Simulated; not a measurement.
# Phonon-limited resistivity of MnV in the B2 ordering

Wanted: the electron–phonon coupling λ, α²F(ω) and the phonon-limited resistivity of MnV in the B2 ordering, on meshes from cheap to dear.

Main program and level: unnamed code; DFT PBEsol, scalar-relativistic, plane waves, PAW.

The structure was built from a prototype and need not be the compound's stable phase.

**1. The starting structure**

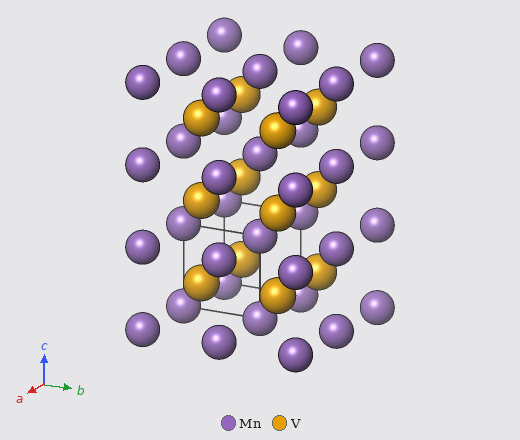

Start, viewed from a free direction; manganese purple, vanadium orange. 2×2×3 cells are drawn. Some periodic images of atoms are drawn too.

Coordinates:

```cif
data_structure
_symmetry_space_group_name_H-M 'P 1'
_symmetry_Int_Tables_number 1
_cell_length_a 2.9614
_cell_length_b 2.9614
_cell_length_c 2.9614
_cell_angle_alpha 90.000
_cell_angle_beta 90.000
_cell_angle_gamma 90.000
_cell_volume 25.97
loop_
_atom_site_label
_atom_site_type_symbol
_atom_site_fract_x
_atom_site_fract_y
_atom_site_fract_z
_atom_site_occupancy
Mn1 Mn 0.00000 0.00000 0.00000 1
V2 V 0.50000 0.50000 0.50000 1
```

**2. Rough relaxation**

The start is far from rest, so a relaxation with loose thresholds does the first part.

Input file input.yaml:

```yaml
crystal:
  lattice:
    - [2.96142, 0.0, 0.0]
    - [0.0, 2.96142, 0.0]
    - [0.0, 0.0, 2.96142]
  atoms:
    - { symbol: Mn, position: [0.0, 0.0, 0.0] }
    - { symbol: V, position: [0.5, 0.5, 0.5] }
kpoints:
  mp_grid: { grid: [6, 6, 6] }
hamiltonian:
  xc: pbesol
scf:
  occupations: { method: gaussian, width: 0.1 }
output:
  forces: true
  stress: true
  eigenvalues: true
relax:
  adjacent_minimum: "off"
  f_tol: 0.05
  max_steps: 80
  cell: { stress_tol: 0.5 }
```

On the command line:

```
$ dft run input.yaml --threads 4 --pin off --max-ram 8192MiB --backend cpu --events-out ev --progress --plain --runs-dir out
```

Numbers of over 12 decimals in the logs are rounded to 6 here.

The log of the run:

```text
The last accepted step is kept in <dir> (removed where the run ends without a failure and the disk answers)
Engine: dft, aarch64-unknown-linux-gnu
Pseudopotentials: kind: paw
Pseudopotential: Mn, paw, valence charge 15, recommended cutoff 420 eV (normal), Mn.paw
Pseudopotential: V, paw, valence charge 13, recommended cutoff 420 eV (normal), V.paw
Functional definition: PBEsol
  exchange = pbesol_x
  correlation = pbesol_c
Crystal: 2 atoms, lattice volume = 25.972 Å³
Basis set: ecut = 420 eV, 485 PW (Γ), exchange–correlation on 40×40×40 points (8 copies of the dense FFT grid, shifted against one another)
Bands: 18, of which v1, the nominal top of the filled ones, is band 14 counted from 1 (13 counted from 0)
Symmetry: 48 space group operations
Space group: Pm-3m (ITA 221), of the structure as read, at distance tolerance 3.0e-5 Å
k-points: 20 of 216
Non-local potential: Mn, projectors of the file, l = 0: 3, l = 1: 2, l = 2: 3, l = 3: 1
Non-local potential: V, projectors of the file, l = 0: 3, l = 1: 2, l = 2: 3, l = 3: 1
PAW form: soft (Blöchl's): semilocal exchange-correlation on the pseudo side does not see the compensation charge
PAW frozen core: Mn, regenerated for the run's functional, and the local potential with it (the file was generated under x = pbe(κ = 0.804, μ = 0.219515), c = pbe(β = 0.066725))
PAW frozen core: V, regenerated for the run's functional, and the local potential with it (the file was generated under x = pbe(κ = 0.804, μ = 0.219515), c = pbe(β = 0.066725))
PAW one-centre angular grid: Mn, 590 points (default); XC on 64 Gauss nodes
PAW one-centre angular grid: V, 590 points (default); XC on 64 Gauss nodes
Initial density: superposition of atomic densities (neutral atoms: chi_scale 0, normalization atom), corrected by the library's trained network
Initial wavefunctions: pseudopotential atomic-orbital guess
Functional: x = pbesol(κ = 0.804, μ = 0.123457), c = pbesol(β = 0.046)
SCF iter   1: F=—  HF=-6754.419507 eV  |F-HF|=—  |Δ(HF+E_count)|=         —  Δρ=1.54e-2  dr2=4.15e-2  ethr=1.77e-3  ⟨swp⟩=3.3  Hψ=1273  notcnv=0
preconditioner: auto → none  [insulator: Δε(μ)=0.312 eV  Ē_g=3.363 eV  σ=0.100 eV  W_gap=0.97  n_scr=6 (ndim 8)  ℏωp=25.2 eV  f_vac=0.000  D(μ)=0.13/eV (n_scr^D=0)  ε∞_Penn≈57.3]
SCF iter   2: F=—  HF=-6754.411966 eV  |F-HF|=—  |Δ(HF+E_count)|=   7.54e-3  Δρ=5.59e-3  dr2=5.00e-3  ethr=1.48e-4  ⟨swp⟩=2.8  Hψ=839  notcnv=0  defer=1
SCF iter   3: F=—  HF=-6754.410406 eV  |F-HF|=—  |Δ(HF+E_count)|=   1.56e-3  Δρ=1.65e-3  dr2=2.03e-4  ethr=1.79e-5  ⟨swp⟩=3.0  Hψ=715  notcnv=0  defer=1
SCF iter   4: F=—  HF=-6754.410398 eV  |F-HF|=—  |Δ(HF+E_count)|=   8.41e-6  Δρ=1.24e-4  dr2=9.57e-7  ethr=7.24e-7  ⟨swp⟩=1.1  Hψ=361  notcnv=0  defer=1
SCF iter   5: F=—  HF=-6754.410507 eV  |F-HF|=—  |Δ(HF+E_count)|=   1.09e-4  Δρ=1.41e-5  dr2=2.32e-8  ethr=3.57e-10  ⟨swp⟩=3.3  Hψ=1445  notcnv=0
SCF iter   6: F=-6754.410507 eV  HF=-6754.410507 eV  |F-HF|=1.02e-9  |Δ(HF+E_count)|=  6.86e-10  Δρ=2.30e-6  dr2=1.24e-9  ethr=8.29e-11  ⟨swp⟩=2.0  Hψ=1109  notcnv=0
SCF 1 converged in 6 iterations: F = -6754.410507 eV  dr2 = 1.24e-9
  greatest PAW one-centre occupation: 1.000 electrons in one spin orbital (limit 2), on the Mn atom at site 0 (counted from 0), in its partial waves of l = 0
relax step   1: F+E_penalty+E_count = -6754.41050651 eV  Δ(F+E_penalty+E_count) = +0.000e0 eV  max|allowed force component| = 6.232e-29 eV/Å  Δτ_max = 0.0000 Å  P = -25.823 GPa  Ω = 25.972 Å³  (6 SCF iters, dr2 threshold 1.00e-7 eV, accepted)
Crystal: 2 atoms, lattice volume = 22.643 Å³
Basis set: ecut = 420 eV, 461 PW (Γ), exchange–correlation on 40×40×40 points (8 copies of the dense FFT grid, shifted against one another)
Initial density: handed on by an earlier stage of this run
Initial wavefunctions: those handed on with the density
iter 1 solved again at ethr=3.08e-4 eV; its pass at ethr=3.10e-3 eV (dr2=8.63e-2 eV) is discarded
SCF iter   1: F=—  HF=-6754.707698 eV  |F-HF|=—  |Δ(HF+E_count)|=         —  Δρ=2.26e-2  dr2=8.60e-2  ethr=3.08e-4  ⟨swp⟩=1.0  Hψ=2026  notcnv=0
preconditioner: auto → none  [insulator: Δε(μ)=0.290 eV  Ē_g=3.952 eV  σ=0.100 eV  W_gap=0.96  n_scr=6 (ndim 8)  ℏωp=27.0 eV  f_vac=0.000  D(μ)=0.17/eV (n_scr^D=0)  ε∞_Penn≈47.8]
SCF iter   2: F=—  HF=-6754.689946 eV  |F-HF|=—  |Δ(HF+E_count)|=   1.78e-2  Δρ=8.25e-3  dr2=7.41e-3  ethr=3.07e-4  ⟨swp⟩=3.0  Hψ=718  notcnv=0
SCF iter   3: F=—  HF=-6754.688356 eV  |F-HF|=—  |Δ(HF+E_count)|=   1.59e-3  Δρ=2.39e-3  dr2=4.41e-4  ethr=2.65e-5  ⟨swp⟩=3.0  Hψ=738  notcnv=0
SCF iter   4: F=—  HF=-6754.688878 eV  |F-HF|=—  |Δ(HF+E_count)|=   5.22e-4  Δρ=8.41e-4  dr2=1.15e-4  ethr=1.58e-6  ⟨swp⟩=2.0  Hψ=667  notcnv=0
SCF iter   5: F=—  HF=-6754.688913 eV  |F-HF|=—  |Δ(HF+E_count)|=   3.51e-5  Δρ=9.68e-5  dr2=1.87e-6  ethr=4.12e-7  ⟨swp⟩=2.0  Hψ=466  notcnv=0
SCF iter   6: F=-6754.688913 eV  HF=-6754.688913 eV  |F-HF|=3.35e-8  |Δ(HF+E_count)|=   2.51e-7  Δρ=1.25e-5  dr2=3.41e-8  ethr=7.14e-10  ⟨swp⟩=5.1  Hψ=1601  notcnv=0
SCF 2 converged in 6 iterations: F = -6754.688913 eV  dr2 = 3.41e-8
relax step   2: F+E_penalty+E_count = -6754.68891318 eV  Δ(F+E_penalty+E_count) = -2.784e-1 eV  max|allowed force component| = 1.026e-29 eV/Å  Δτ_max = 0.0000 Å  P = +2.733 GPa  Ω = 22.643 Å³  energy of the carried Pulay correction = +1.189e-3 eV  (6 SCF iters, dr2 threshold 2.00e-7 eV, accepted)
Crystal: 2 atoms, lattice volume = 22.924 Å³
iter 1 solved again at ethr=2.38e-6 eV; its pass at ethr=3.10e-3 eV (dr2=6.67e-4 eV) is discarded
SCF iter   1: F=—  HF=-6754.690736 eV  |F-HF|=—  |Δ(HF+E_count)|=         —  Δρ=2.07e-3  dr2=7.48e-4  ethr=2.38e-6  ⟨swp⟩=2.4  Hψ=1934  notcnv=0
preconditioner: auto → none  [insulator: Δε(μ)=0.190 eV  Ē_g=3.810 eV  σ=0.100 eV  W_gap=0.82  n_scr=6 (ndim 8)  ℏωp=26.9 eV  f_vac=0.000  D(μ)=0.58/eV (n_scr^D=0)  ε∞_Penn≈50.7]
SCF iter   2: F=—  HF=-6754.690614 eV  |F-HF|=—  |Δ(HF+E_count)|=   1.23e-4  Δρ=6.07e-4  dr2=3.32e-5  ethr=2.38e-6  ⟨swp⟩=2.6  Hψ=594  notcnv=0
SCF iter   3: F=—  HF=-6754.690642 eV  |F-HF|=—  |Δ(HF+E_count)|=   2.83e-5  Δρ=2.07e-4  dr2=2.79e-6  ethr=1.19e-7  ⟨swp⟩=2.1  Hψ=550  notcnv=0
SCF iter   4: F=—  HF=-6754.690648 eV  |F-HF|=—  |Δ(HF+E_count)|=   5.34e-6  Δρ=7.10e-5  dr2=7.86e-7  ethr=9.97e-9  ⟨swp⟩=2.0  Hψ=640  notcnv=0
iter 5 did not close the SCF: its close was put off for the readings that it lacked (scf_convergence_deferred on its scf_iter line)
SCF iter   5: F=-6754.690648 eV  HF=-6754.690648 eV  |F-HF|=4.65e-9  |Δ(HF+E_count)|=   1.65e-7  Δρ=6.51e-6  dr2=5.64e-9  ethr=2.81e-9  ⟨swp⟩=2.2  Hψ=455  notcnv=0
SCF iter   6: F=-6754.690648 eV  HF=-6754.690648 eV  |F-HF|=3.18e-11  |Δ(HF+E_count)|=  2.28e-10  Δρ=4.15e-7  dr2=3.00e-11  ethr=2.02e-11  ⟨swp⟩=2.1  Hψ=1089  notcnv=0
SCF 3 converged in 6 iterations: F = -6754.690648 eV  dr2 = 3.00e-11
relax step   3: F+E_penalty+E_count = -6754.69064767 eV  Δ(F+E_penalty+E_count) = -1.734e-3 eV  max|allowed force component| = 2.136e-30 eV/Å  Δτ_max = 0.0000 Å  P = -0.599 GPa  Ω = 22.924 Å³  energy of the carried Pulay correction = +1.082e-3 eV  (6 SCF iters, dr2 threshold 2.00e-7 eV, accepted)
[...]
relax step   4: F+E_penalty+E_count = -6754.69076390 eV  Δ(F+E_penalty+E_count) = -1.162e-4 eV  max|allowed force component| = 3.090e-30 eV/Å  Δτ_max = 0.0000 Å  P = -0.009 GPa  Ω = 22.873 Å³  energy of the carried Pulay correction = +1.102e-3 eV  (6 SCF iters, dr2 threshold 2.00e-7 eV, accepted)
Initial wavefunctions: pseudopotential atomic-orbital guess (no wavefunctions were taken with the density)
iter 1 solved again at ethr=3.15e-9 eV; its pass at ethr=3.10e-3 eV (dr2=8.82e-7 eV) is discarded
SCF iter   1: F=—  HF=-6754.689818 eV  |F-HF|=—  |Δ(HF+E_count)|=         —  Δρ=1.73e-4  dr2=7.96e-7  ethr=3.15e-9  ⟨swp⟩=3.1  Hψ=2473  notcnv=0
preconditioner: auto → none  [insulator: Δε(μ)=0.196 eV  Ē_g=3.826 eV  σ=0.100 eV  W_gap=0.83  n_scr=6 (ndim 8)  ℏωp=26.9 eV  f_vac=0.000  D(μ)=0.55/eV (n_scr^D=0)  ε∞_Penn≈50.4]
SCF iter   2: F=—  HF=-6754.689854 eV  |F-HF|=—  |Δ(HF+E_count)|=   3.57e-5  Δρ=9.36e-5  dr2=4.66e-7  ethr=2.84e-9  ⟨swp⟩=2.0  Hψ=619  notcnv=0
SCF iter   3: F=—  HF=-6754.689854 eV  |F-HF|=—  |Δ(HF+E_count)|=   3.23e-7  Δρ=4.67e-5  dr2=3.33e-7  ethr=1.67e-9  ⟨swp⟩=2.0  Hψ=479  notcnv=0
iter 4 did not close the SCF: its close was put off for the readings that it lacked (scf_convergence_deferred on its scf_iter line)
SCF iter   4: F=-6754.689854 eV  HF=-6754.689854 eV  |F-HF|=7.48e-10  |Δ(HF+E_count)|=   9.40e-8  Δρ=4.80e-6  dr2=1.41e-9  ethr=1.19e-9  ⟨swp⟩=3.0  Hψ=651  notcnv=0
iter 5 did not close the SCF: its close was put off for the readings that it lacked (scf_convergence_deferred on its scf_iter line)
SCF iter   5: F=-6754.689854 eV  HF=-6754.689854 eV  |F-HF|=3.64e-12  |Δ(HF+E_count)|=  8.51e-10  Δρ=5.31e-7  dr2=2.15e-11  ethr=5.03e-12  ⟨swp⟩=1.3  Hψ=401  notcnv=0
SCF iter   6: F=-6754.689854 eV  HF=-6754.689854 eV  |F-HF|=9.09e-13  |Δ(HF+E_count)|=  9.09e-12  Δρ=3.32e-8  dr2=1.67e-13  ethr=1.00e-12  ⟨swp⟩=2.0  Hψ=988  notcnv=0
SCF 5 converged in 6 iterations: F = -6754.689854 eV  dr2 = 1.67e-13
relax step   5: F+E_penalty+E_count = -6754.68985410 eV  Δ(F+E_penalty+E_count) = +9.098e-4 eV  max|allowed force component| = 2.104e-30 eV/Å  Δτ_max = 0.0000 Å  P = -0.012 GPa  Ω = 22.873 Å³  stress off target by 1.17e-2 GPa  SCF on the basis re-selected at this cell (its energy is not comparable with the rows above)  (6 SCF iters)
basis re-selected at this cell: Δ(F+E_penalty+E_count) = +9.098e-4 eV, ΔP = -0.002 GPa vs the last step (what re-selecting the basis moved, of the pressure what is left beyond the Pulay correction that the steps carried, after the strain that the cell walked since its last selection, with what the two solves' SCF thresholds leave and, on support functions, any second-order correction that the steps lacked; it is no m [...]
SCF converged after 6 iterations
Free energy (F): -6754.689854 eV
Harris-Foulkes:  -6754.689854 eV  (|F-HF|=9.09e-13)
Internal energy: -6754.687116 eV  (E = F + TS)
E sigma→0 (E₀):  -6754.688485 eV
Entropy (-TS):   -0.002738 eV (-1.369 meV/atom)
Fermi energy:    19.610944 eV
--- Per-component energies (eV) ---
  E_band       = -281.378604
  E_kinetic    = 647.834224
  E_local      = -2417.269733  (includes V_loc(G=0)·N_el)
  E_nonlocal   = 191.872223
  E_hartree    = 1049.649060
  E_xc         = -246.088677
  E_vxc        = -314.934210  (∫ρ·V_xc dr)
  E_paw        = -2352.347585  (= ΣΔE_a)
  E_vpaw       = -488.179475  (= ΣTr[D̂ρ^β])
  E_aug_tail   = 0.000232  (compensation charges beyond the density's cutoff)
  E_ewald      = -3628.656191
  E_core_change = 0.319329  (= ΣΔE_core)
  E_smearing   = -0.002738  (= −TS)
  E_closure    = -0.000000  (closes the sum)
  Σ components = -6754.689854   (vs F -6754.689854, Δ=0.00e0)
--- Forces (eV/Å), atoms counted from 1 ---
  atom   1  Mn    -0.00000000     0.00000000    -0.00000000
  atom   2  V     -0.00000000    -0.00000000     0.00000000
  max |Σ_I F_I| component: 4.34e-30 eV/Å
--- Stress (GPa, compression-positive) ---
       -0.011716      -0.000000      -0.000000
       -0.000000      -0.011716       0.000000
       -0.000000       0.000000      -0.011716
  P = ⅓ Tr σ = -0.0117 GPa (-0.117 kbar)
--- Band table (eV; the first three rows and the last of 20) ---
  k-point 0: bands = [... 10 lower, 15.2106, 18.6700, 18.6700, 18.6700, 20.8467, 20.8467, 22.4326, 22.4326]
  k-point 1: bands = [... 10 lower, 15.5482, 18.6454, 18.6454, 18.8597, 20.4170, 21.0061, 21.6875, 21.6875]
  k-point 2: bands = [... 10 lower, 16.4222, 18.6892, 18.6892, 19.2922, 19.3503, 20.4301, 20.4301, 21.3313]
  k-point 19: bands = [... 10 lower, 17.2915, 17.2938, 17.2938, 17.2938, 20.4502, 20.4502, 22.1837, 22.1837]
--- Relaxed structure (4 steps of the walk, 4 accepted, 1 SCFs on fresh bases) ---
  F+E_penalty+E_count = -6754.68985410 eV   max|allowed force component| = 2.104e-30 eV/Å   (the final SCF, on the basis selected at the relaxed cell)
  cell:  # Å, volume = 22.8733 Å³
    - [2.838634, 0, 0]
    - [0, 2.838634, 0]
    - [0, 0, 2.838634]
  atoms:
    - { symbol: Mn, position: [0, 0, 0] }
    - { symbol: V, position: [0.5, 0.5, 0.5] }
```

Elapsed: 2.3 s, on 4 threads of Arm Neoverse V1, shared host; peak memory 0.3 GiB.

Step by step:

```
step  energy less that of the first step (eV)  largest force component (eV/Å)  pressure (GPa)  volume (Å³)
   1                                   0.0000                          0.0000          -25.82        25.97
   2                                  -0.2784                          0.0000            2.73        22.64
   3                                  -0.2801                          0.0000           -0.60        22.92
   4                                  -0.2803                          0.0000           -0.01        22.87
  5*                                  -0.2793                          0.0000           -0.01        22.87
```

Relaxation steps marked * repeat the geometry before them on a plane-wave basis chosen anew for their cell, so energy and pressure can jump there.

Forces are held to the 48 operations that the run works with; a distortion that breaks them can't arise in this run.

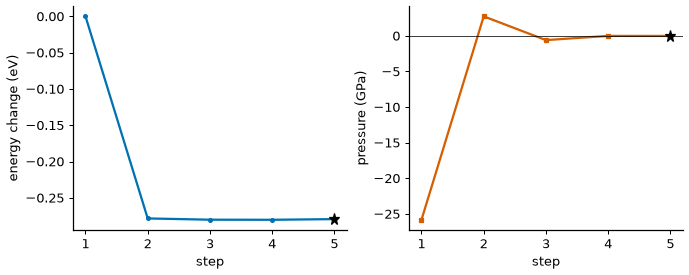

Energy and pressure along the relaxation. Stars mark steps on a basis chosen anew.

| conventional cell, symmetrised | before | after | change |
| --- | --- | --- | --- |
| a (Å) | 2.961 | 2.839 | -4.1 % |
| b (Å) | 2.961 | 2.839 | -4.1 % |
| c (Å) | 2.961 | 2.839 | -4.1 % |
| volume (Å³/atom) | 12.99 | 11.44 | -11.9 % |

Final coordinates:

```
Mn V
1.0
     2.83863    0.00000    0.00000
     0.00000    2.83863    0.00000
     0.00000    0.00000    2.83863
Mn V
1 1
Direct
  0.00000 0.00000 0.00000
  0.50000 0.50000 0.50000
```

This step gave:

```
pressure          : -0.01172 GPa
volume per atom   : 11.44 Å³
metallic on mesh  : yes
gap on the k-mesh : 0 eV
```

The largest force is now zero by symmetry and the largest stress component 0.012 GPa.

**3. Relaxation**

The structure is brought to rest under this functional.

input.yaml, the sections that differ from step 2:

```yaml
crystal:
  lattice:
    - [2.8386343466, 0.0, 0.0]
    - [0.0, 2.8386343466, 0.0]
    - [0.0, 0.0, 2.8386343466]
  atoms:
    - { symbol: Mn, position: [0.0, 0.0, 0.0] }
    - { symbol: V, position: [0.5, 0.5, 0.5] }
kpoints:
  mp_grid: { grid: [10, 10, 10] }
relax:
  adjacent_minimum: "off"
  f_tol: 0.005
  max_steps: 80
  cell: { stress_tol: 0.05 }
# hamiltonian, scf, output: as in step 2
```

The log of the run:

```text
[the first part of the log is left out]
  E_xc         = -246.117639
  E_vxc        = -314.974707  (∫ρ·V_xc dr)
  E_paw        = -2352.698766  (= ΣΔE_a)
  E_vpaw       = -488.803971  (= ΣTr[D̂ρ^β])
  E_aug_tail   = 0.000282  (compensation charges beyond the density's cutoff)
  E_ewald      = -3631.345654
  E_core_change = 0.319329  (= ΣΔE_core)
  E_smearing   = -0.003859  (= −TS)
  E_closure    = -0.000000  (closes the sum)
  Σ components = -6754.688768   (vs F -6754.688768, Δ=0.00e0)
[...]
--- Stress (GPa, compression-positive) ---
       -0.000015      -0.000000      -0.000000
       -0.000000      -0.000015       0.000000
       -0.000000       0.000000      -0.000015
  P = ⅓ Tr σ = -0.0000 GPa (-0.000 kbar)
--- Band table (eV; the first three rows and the last of 56) ---
[...]
--- Relaxed structure (3 steps of the walk, 3 accepted, 1 SCFs on fresh bases) ---
[...]
cell:  # Å, volume = 22.8225 Å³
    - [2.836532, 0, 0]
    - [0, 2.836532, 0]
    - [0, 0, 2.836532]
  atoms:
    - { symbol: Mn, position: [0, 0, 0] }
    - { symbol: V, position: [0.5, 0.5, 0.5] }
```

Wall time 2.9 s (4 threads); peak memory 0.33 GiB; 8.1 s of CPU time.

Little changed from the start: no atom moved by 0.005 Å and no cell edge by 0.1 %.

Numbers from this step:

```
pressure        : -1.52e-5 GPa
volume per atom : 11.41 Å³
```

The largest force is now zero by symmetry and the largest stress component 1.5e-5 GPa, small enough for phonons.

[end of part 1 of 4]

[Logs are printed without paths, hosts, clocks, repeated set-up lines and the standing remarks that a program may print on its own settings, such as how far it seeks lower states.]

[Hosts, paths, dates, database ids (printed as entryN), source tags and the programs' standing remarks are cut or masked in the printed files.]
